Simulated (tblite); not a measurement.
# Run report: Ga$_{3}$NH$_{6}$ (charge −1), geometry relaxation (part 1 of 2)

- system: Ga$_{3}$NH$_{6}$, charge −1, multiplicity 2
- method: GFN2-xTB geometry optimisation, gas phase (tblite 0.8.0)

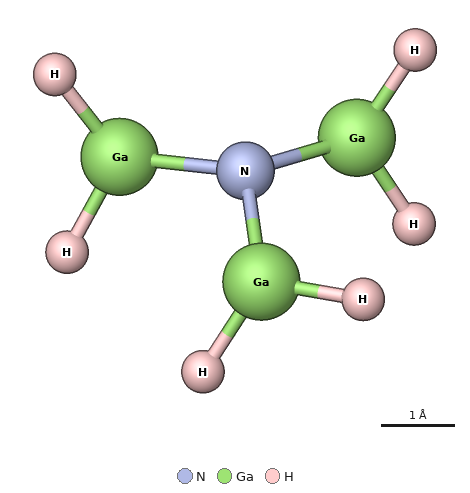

*The starting structure (ball-and-stick view, seen at a tilt). Sticks mark near contacts.*

Bond lengths as drawn: Ga–H 1.51 to 1.54 Å and Ga–N 1.93 to 1.95 Å.

Input
```
{"job": {"kind": "relax", "xc": "GFN2-xTB", "basis": "xTB"}, "charge": -1, "multiplicity": 2}
N     -0.231789    -0.240511     0.034507
Ga     1.334295    -1.036353    -0.804826
Ga    -0.082982     1.626797     0.533204
Ga    -1.945565    -0.798805    -0.654255
H      1.178099    -1.361624    -2.282842
H      2.666785    -0.468640    -0.384574
H      0.134319     1.892489     2.013002
H      0.691024     2.496866    -0.440401
H     -1.985456    -1.106472    -2.152279
H     -2.748688    -1.757924     0.249055
```

The first line tells a small driver script what to run in tblite; the rest is the geometry in Å.

Run on 1 CPU thread, shared host.

Launched with:
```bash
OMP_NUM_THREADS=1 python <driver script> task.json out
```

Output
```
step      E/eV     max force
  0    -263.91551    2.265
  1    -264.14759    1.620
  2    -264.38210    0.423
  3    -264.38910    0.429
  4    -264.44273    0.502
  5    -264.46462    0.481
  6    -264.48134    0.446
  7    -264.50793    0.562
  8    -264.54564    0.805
  9    -264.59969    0.929
 10    -264.66319    0.603
 11    -264.69827    0.392
 12    -264.71175    0.330
 13    -264.73221    0.323
 14    -264.74848    0.455
 15    -264.77159    0.592
 16    -264.79283    0.541
 17    -264.81628    0.618
 18    -264.84042    0.427
 19    -264.85179    0.279
 20    -264.85877    0.200
 21    -264.86114    0.152
 22    -264.86334    0.160
 23    -264.86565    0.179
 24    -264.86786    0.184
 25    -264.86939    0.109
 26    -264.87032    0.088
 27    -264.87119    0.120
 28    -264.87217    0.125
 29    -264.87294    0.100
 30    -264.87351    0.089
 31    -264.87409    0.119
 32    -264.87475    0.131
 33    -264.87551    0.113
 34    -264.87635    0.087
 35    -264.87725    0.102
 36    -264.87833    0.138
 37    -264.87959    0.141
 38    -264.88080    0.117
 39    -264.88202    0.127
 40    -264.88364    0.157
 41    -264.88548    0.165
 42    -264.88699    0.130
 43    -264.88792    0.075
 44    -264.88845    0.067
 45    -264.88890    0.073
 46    -264.88942    0.087
 47    -264.88995    0.077
 48    -264.89036    0.057
 49    -264.89061    0.047
 50    -264.89078    0.047
 51    -264.89097    0.049
 52    -264.89119    0.053
 53    -264.89147    0.061
 54    -264.89183    0.070
 55    -264.89225    0.066
 56    -264.89257    0.044
 57    -264.89271    0.020
 58    -264.89277    0.021
 59    -264.89281    0.021
 60    -264.89289    0.025
 61    -264.89307    0.040
 62    -264.89345    0.054
 63    -264.89405    0.055
 64    -264.89466    0.052
 65    -264.89510    0.053
 66    -264.89538    0.049
 67    -264.89562    0.046
 68    -264.89608    0.051
 69    -264.89693    0.080
 70    -264.89824    0.121
 71    -264.89965    0.134
 72    -264.90084    0.104
 73    -264.90168    0.057
 74    -264.90202    0.046
 75    -264.90234    0.061
 76    -264.90270    0.051
 77    -264.90339    0.035
 78    -264.90371    0.039
 79    -264.90410    0.041
 80    -264.90442    0.036
 81    -264.90472    0.025
 82    -264.90487    0.026
 83    -264.90496    0.027
 84    -264.90504    0.025
 85    -264.90524    0.016
 86    -264.90536    0.016
 87    -264.90550    0.017
 88    -264.90554    0.020
 89    -264.90559    0.019
 90    -264.90564    0.015
 91    -264.90572    0.026
 92    -264.90581    0.035
 93    -264.90593    0.038
 94    -264.90606    0.036
 95    -264.90622    0.035
 96    -264.90639    0.041
 97    -264.90656    0.035
 98    -264.90672    0.031
 99    -264.90685    0.027
100    -264.90696    0.028
101    -264.90706    0.037
102    -264.90718    0.037
103    -264.90733    0.029
104    -264.90750    0.029
105    -264.90762    0.032
106    -264.90770    0.031
107    -264.90775    0.022
108    -264.90780    0.015
109    -264.90785    0.016
110    -264.90789    0.019
111    -264.90792    0.018
112    -264.90795    0.011
113    -264.90797    0.010
114    -264.90799    0.010
115    -264.90801    0.010
116    -264.90802    0.009
117    -264.90805    0.011
118    -264.90808    0.012
119    -264.90810    0.010
120    -264.90811    0.008
```

Trajectory as extended XYZ (Å, eV, eV/Å), 25 frames, from step=0 to step=120
```
10
Properties=species:S:1:pos:R:3:forces:R:3 step=0 energy=-263.91551
N    -0.2318   -0.2405    0.0345    0.1550  -0.0450  -0.3320
Ga    1.3343   -1.0364   -0.8048   -1.8160   0.1210   1.0950
Ga   -0.0830    1.6268    0.5332   -0.9480  -1.9050  -0.7770
Ga   -1.9456   -0.7988   -0.6543    1.5090   1.1490   0.7660
H     1.1781   -1.3616   -2.2828    0.1220  -0.2120  -0.8520
H     2.6668   -0.4686   -0.3846    1.0700   0.4150   0.0840
H     0.1343    1.8925    2.0130    0.1660   0.3410   0.8560
H     0.6910    2.4969   -0.4404    0.4970   0.7800  -0.3740
H    -1.9855   -1.1065   -2.1523   -0.2830  -0.2320  -0.7650
H    -2.7487   -1.7579    0.2491   -0.4720  -0.4110   0.2980
10
Properties=species:S:1:pos:R:3:forces:R:3 step=5 energy=-264.46462
N    -0.1646   -0.3508    0.0993    0.0790  -0.1630   0.0650
Ga    1.2921   -1.0452   -0.7625    0.2440   0.2930  -0.2930
Ga   -0.2030    1.5117    0.4595    0.0940  -0.0040   0.0820
Ga   -1.8712   -0.6755   -0.6173    0.0140  -0.0940   0.0830
H     1.2112   -1.4170   -2.3591    0.0760  -0.1240   0.2110
H     2.7790   -0.4473   -0.3974   -0.0800  -0.1780  -0.0490
H     0.1237    1.9408    2.0735   -0.1800  -0.0370  -0.2480
H     0.7166    2.6153   -0.4401   -0.2120  -0.0800   0.1080
H    -2.0639   -1.1181   -2.2152   -0.0740   0.1370   0.1560
H    -2.8100   -1.7681    0.2700    0.0380   0.2500  -0.1140
10
Properties=species:S:1:pos:R:3:forces:R:3 step=10 energy=-264.66319
N    -0.0240   -0.5501    0.1913    0.0060   0.3400  -0.1450
Ga    1.3964   -0.8869   -0.8921   -0.4940   0.0650   0.1950
Ga   -0.2494    1.4393    0.4482   -0.1740  -0.5080  -0.2760
Ga   -1.8266   -0.6364   -0.5634    0.4230   0.2430  -0.0360
H     1.2945   -1.5452   -2.3041    0.0990  -0.1260  -0.2140
H     2.8387   -0.5383   -0.4421    0.3390   0.0260   0.0440
H    -0.0015    1.9561    1.9681   -0.1200  -0.0810   0.1390
H     0.5993    2.6607   -0.3644   -0.1250  -0.1990  -0.0720
H    -2.1768   -1.0356   -2.1545    0.1160   0.1930   0.1700
H    -2.8406   -1.6177    0.2235   -0.0710   0.0470   0.1950
10
Properties=species:S:1:pos:R:3:forces:R:3 step=15 energy=-264.77159
N     0.0036   -0.5257    0.2058    0.3810  -0.3530  -0.2830
Ga    1.3953   -0.8370   -0.9295   -0.0130  -0.1200   0.2360
Ga   -0.2929    1.3578    0.4100   -0.1420   0.4250   0.2400
Ga   -1.7670   -0.5884   -0.5624   -0.2230   0.0810   0.3310
H     1.3397   -1.6019   -2.3200    0.0190   0.0190  -0.0430
H     2.8962   -0.5669   -0.4527   -0.0480   0.0080  -0.0710
H    -0.0896    1.9077    1.9514   -0.1650  -0.1670  -0.0860
H     0.5129    2.5772   -0.3757   -0.0570  -0.1190  -0.1520
H    -2.1491   -0.9419   -2.0799    0.0930   0.0520  -0.2080
H    -2.8392   -1.5349    0.2636    0.1550   0.1740   0.0370
10
Properties=species:S:1:pos:R:3:forces:R:3 step=20 energy=-264.85877
N     0.0563   -0.5298    0.1759   -0.1110  -0.0020   0.0030
Ga    1.4334   -0.8736   -0.9338    0.1150  -0.1170  -0.1150
Ga   -0.3675    1.3633    0.4224    0.0590  -0.1010  -0.0140
Ga   -1.7645   -0.5259   -0.5035    0.0280  -0.0600  -0.0760
H     1.3827   -1.6315   -2.3473    0.0240   0.0560   0.1000
H     2.9343   -0.5800   -0.4789   -0.0440  -0.0160  -0.0390
H    -0.2098    1.8182    1.9429   -0.0770   0.0350   0.0810
H     0.4282    2.4692   -0.4407   -0.0040   0.1200  -0.0380
H    -2.0836   -0.8373   -2.0597   -0.0050   0.0430   0.0360
H    -2.7994   -1.4268    0.3332    0.0150   0.0420   0.0620
10
Properties=species:S:1:pos:R:3:forces:R:3 step=25 energy=-264.86939
N     0.0637   -0.5524    0.1622   -0.0130   0.0200  -0.0270
Ga    1.4509   -0.8965   -0.9422   -0.0360   0.0040   0.0900
Ga   -0.3619    1.3440    0.4208    0.0610   0.0430   0.0000
Ga   -1.7570   -0.5303   -0.5095    0.0320  -0.0030   0.0280
H     1.4000   -1.6339   -2.3357    0.0140  -0.0560  -0.0930
H     2.9384   -0.5887   -0.4956    0.0460   0.0010  -0.0020
H    -0.2538    1.8175    1.9569   -0.0360  -0.0060  -0.0260
H     0.4094    2.4921   -0.4513   -0.0300   0.0080   0.0560
H    -2.0868   -0.8112   -2.0526   -0.0390  -0.0160  -0.0500
H    -2.7928   -1.3948    0.3576    0.0010   0.0050   0.0250
10
Properties=species:S:1:pos:R:3:forces:R:3 step=30 energy=-264.87351
N     0.0669   -0.5605    0.1603    0.0610   0.0570  -0.0310
Ga    1.4608   -0.9140   -0.9362   -0.0100  -0.0390  -0.0360
Ga   -0.3492    1.3435    0.4182   -0.0280  -0.0180   0.0090
Ga   -1.7507   -0.5292   -0.5098   -0.0470   0.0200  -0.0190
H     1.4155   -1.6517   -2.3512    0.0130   0.0040   0.0420
H     2.9574   -0.5933   -0.5052    0.0060  -0.0080   0.0000
H    -0.2872    1.8175    1.9564   -0.0070  -0.0080  -0.0170
H     0.3927    2.5129   -0.4376    0.0170   0.0170   0.0330
H    -2.1048   -0.8032   -2.0607   -0.0170  -0.0220   0.0250
H    -2.7912   -1.3763    0.3765    0.0110  -0.0040  -0.0050
10
Properties=species:S:1:pos:R:3:forces:R:3 step=35 energy=-264.87725
N     0.0861   -0.5386    0.1390   -0.0900  -0.0140  -0.0460
Ga    1.4737   -0.9414   -0.9430    0.0810   0.0540   0.0030
Ga   -0.3443    1.3423    0.4177   -0.0040   0.0520  -0.0320
Ga   -1.7591   -0.5165   -0.5142    0.0440   0.0440   0.0170
H     1.4352   -1.6726   -2.3510   -0.0030  -0.0450  -0.0130
H     2.9741   -0.6045   -0.5149   -0.0260  -0.0320  -0.0070
H    -0.3225    1.8130    1.9478   -0.0160  -0.0160   0.0570
H     0.3842    2.5394   -0.4028    0.0110   0.0060   0.0000
H    -2.1329   -0.8112   -2.0583   -0.0030  -0.0270   0.0230
H    -2.7846   -1.3640    0.3903    0.0070  -0.0230  -0.0010
10
Properties=species:S:1:pos:R:3:forces:R:3 step=40 energy=-264.88364
N     0.0912   -0.4985    0.0666    0.0740   0.0100  -0.0160
Ga    1.5104   -0.9613   -0.9568   -0.1490   0.0370  -0.0320
Ga   -0.3392    1.3651    0.4106   -0.0280   0.0050   0.0570
Ga   -1.7667   -0.4820   -0.5184   -0.0840  -0.0630  -0.0240
H     1.4673   -1.7293   -2.3476    0.0070  -0.0440   0.0010
H     2.9973   -0.6386   -0.5293    0.0980   0.0070   0.0460
H    -0.3892    1.7938    1.9587   -0.0050  -0.0320   0.0190
H     0.3816    2.5907   -0.3454    0.0410   0.0500  -0.0490
H    -2.1796   -0.8401   -2.0382    0.0090   0.0130  -0.0140
H    -2.7632   -1.3538    0.4104    0.0370   0.0180   0.0110
10
Properties=species:S:1:pos:R:3:forces:R:3 step=45 energy=-264.88890
N     0.0985   -0.4546    0.0073   -0.0260   0.0200   0.0270
Ga    1.5211   -0.9643   -0.9810    0.0640   0.0130  -0.0320
Ga   -0.3455    1.3857    0.4147   -0.0090   0.0110  -0.0130
Ga   -1.7837   -0.4634   -0.5241    0.0420  -0.0050  -0.0090
H     1.4940   -1.7888   -2.3449   -0.0050  -0.0200   0.0210
H     3.0303   -0.6673   -0.5305   -0.0600  -0.0100   0.0000
H    -0.4450    1.7642    1.9750    0.0130  -0.0130   0.0070
H     0.3866    2.6341   -0.3139   -0.0100   0.0010   0.0080
H    -2.2104   -0.8575   -2.0261   -0.0100   0.0140  -0.0480
H    -2.7358   -1.3423    0.4342    0.0010  -0.0110   0.0390
10
Properties=species:S:1:pos:R:3:forces:R:3 step=50 energy=-264.89078
N     0.1046   -0.4389   -0.0062    0.0130  -0.0130  -0.0220
Ga    1.5275   -0.9532   -0.9963   -0.0390  -0.0170   0.0210
Ga   -0.3534    1.3946    0.4139   -0.0200   0.0090  -0.0140
Ga   -1.7786   -0.4648   -0.5294    0.0100  -0.0080  -0.0040
H     1.5000   -1.8152   -2.3352   -0.0060  -0.0090   0.0040
H     3.0256   -0.6788   -0.5280    0.0100   0.0140   0.0040
H    -0.4554    1.7496    1.9811    0.0190   0.0000  -0.0040
H     0.3848    2.6465   -0.3048   -0.0130   0.0040   0.0190
H    -2.2206   -0.8544   -2.0365    0.0000   0.0130   0.0070
H    -2.7246   -1.3396    0.4518    0.0270   0.0070  -0.0120
```

Run time: the GFN2-xTB geometry optimisation behind this (10 atoms in its input) took 2.3 s of wall time on one thread of AMD EPYC 7R43. The machine was shared with other jobs.
